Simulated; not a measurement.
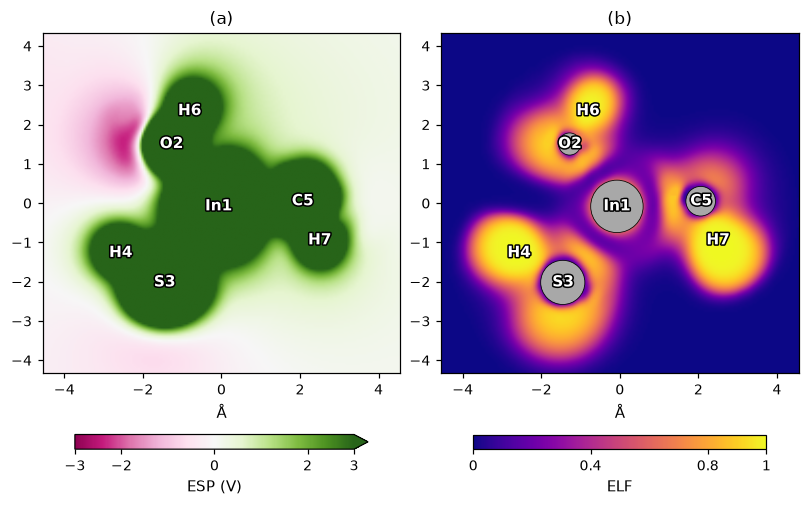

*CH5InOS. (a) electrostatic potential; (b) electron localisation function on the plane of atoms O2, In1 and S3. Grey discs cover the atomic cores in the ELF map.*

The reactant side of a reaction path; geometry: PBE0-D4/def2-TZVP; core potentials replace the inner electrons of In.

Theory: RKS PBE0-D4/def2-TZVPP.

The calculation's input:

```
crystal:
  periodic: [false, false, false]
  atoms:
    - {symbol: In, position_ang: [-0.216053, -0.240140, -0.320912]}
    - {symbol: O, position_ang: [0.522618, 0.399908, -2.057059]}
    - {symbol: S, position_ang: [-1.831381, -1.912336, -0.811001]}
    - {symbol: H, position_ang: [-1.618940, -1.782781, -2.132382]}
    - {symbol: C, position_ang: [0.405475, 0.512750, 1.579485]}
    - {symbol: H, position_ang: [1.189439, 1.084154, -1.967713]}
    - {symbol: H, position_ang: [-0.145200, 0.018485, 2.378306]}
    - {symbol: H, position_ang: [0.220878, 1.586592, 1.621454]}
    - {symbol: H, position_ang: [1.473063, 0.333269, 1.709822]}
basis:
  gaussian: {orbitals: def2-TZVPP}
hamiltonian: {xc: pbe0, dispersion: d4}
output: {orbitals: {seedname: orbitals}}
```

Launched as:

```sh
dft run in.yaml --threads 4 --pin off --events-out ev --progress --plain --max-ram 9574MiB
```

Q: What do the fields say about this system?

A: The plane passes through In, O, S, H and C nuclei. In–O (1.99 Å): the ELF peaks at about 0.85 in the valence shell of O, 0.5 Å from its nucleus, and drops to about 0.15 between the two atoms. C–In (2.14 Å): the ELF peaks at about 0.90 in the valence shell of C, 0.7 Å from its nucleus, and drops to about 0.20 between the two atoms. In–S (2.38 Å): the ELF peaks at about 0.85 in the valence shell of S, 0.9 Å from its nucleus, and drops to about 0.20 between the two atoms. O–H (0.96 Å): the ELF climbs to about 1 towards the hydrogen, as it does in any bond to H; a covalent bond by its length. C–H (1.09 Å): the ELF climbs to about 1 towards the hydrogen; an ordinary covalent bond to hydrogen. The ELF also peaks beside S3 and O2, away from the bonds: lone-pair regions. Outside the dense part of the molecule the potential is most negative (−2.4 V) near O2.

Run time: the PBE0-D4/def2-TZVPP run behind this (9 atoms in its input) took 3 s of wall time on 4 threads of Arm Neoverse V1. The host was shared with other jobs. The program was a development build.
